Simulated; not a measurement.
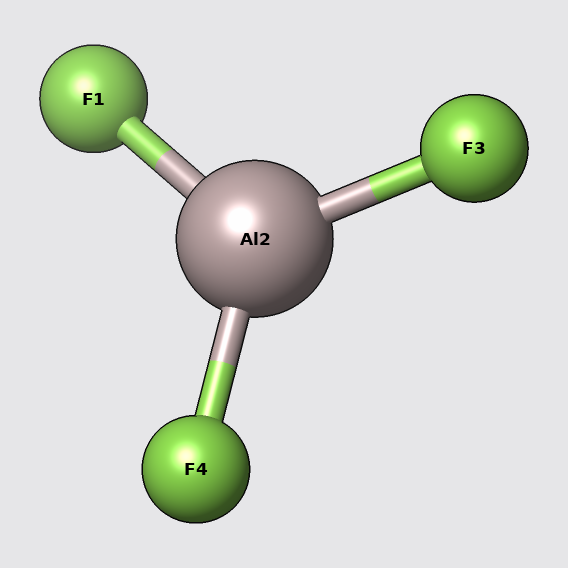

The geometry was computed by an optimisation with PBE-D4/def2-SVP. No frequency run is at hand to confirm it as a minimum.

Estimate the angles F1–Al2–F3.

```tsv
angle	degrees
F1–Al2–F3	120.0
```

Timing: a run of the calculation behind this (4 atoms in its input) needed 0.9 s on 4 threads of AMD EPYC 9R45. The host was shared, so the time is rough. The program was a development build.
